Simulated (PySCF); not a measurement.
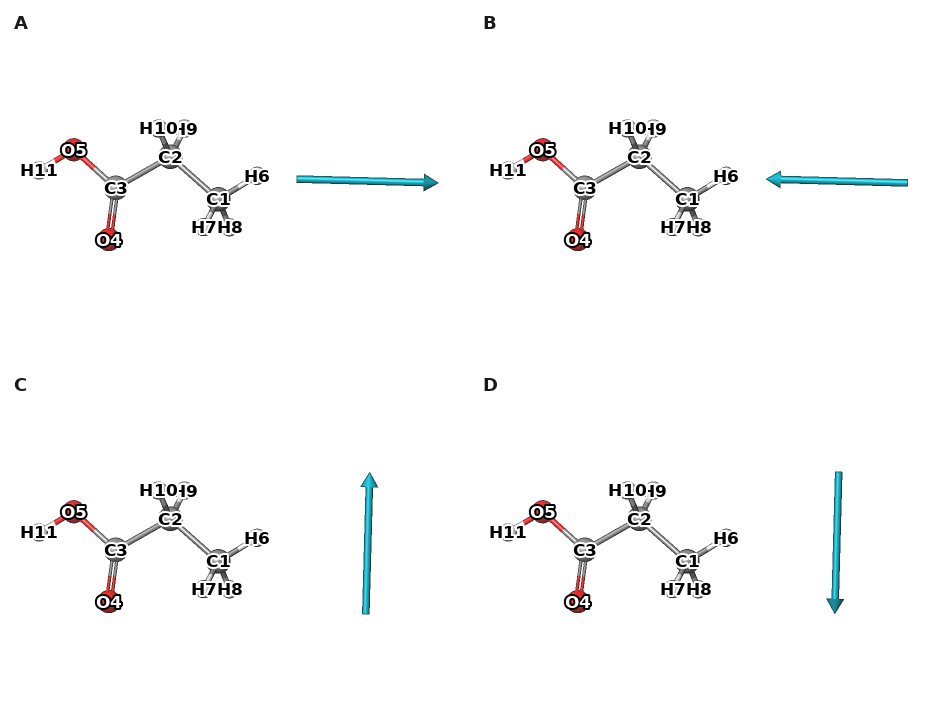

The same molecule four times, each with an arrow. The geometry was computed by an optimisation with GFN2-xTB. No frequency run is at hand to confirm it as a minimum. Method: B3LYP/pcJ-1, gas phase (PySCF 2.14.0).

### Which arrow points along the dipole moment, from the negative to the positive end?

C. The dipole moment is 1.62 D; it points from the side of O4 to the side of H9, H10 (the outermost atoms at the two ends).

Time and hardware: the B3LYP/pcJ-1 indirect spin-spin coupling run behind this (11 atoms in its input) needed 21 s of wall time on one thread (processor not recorded).
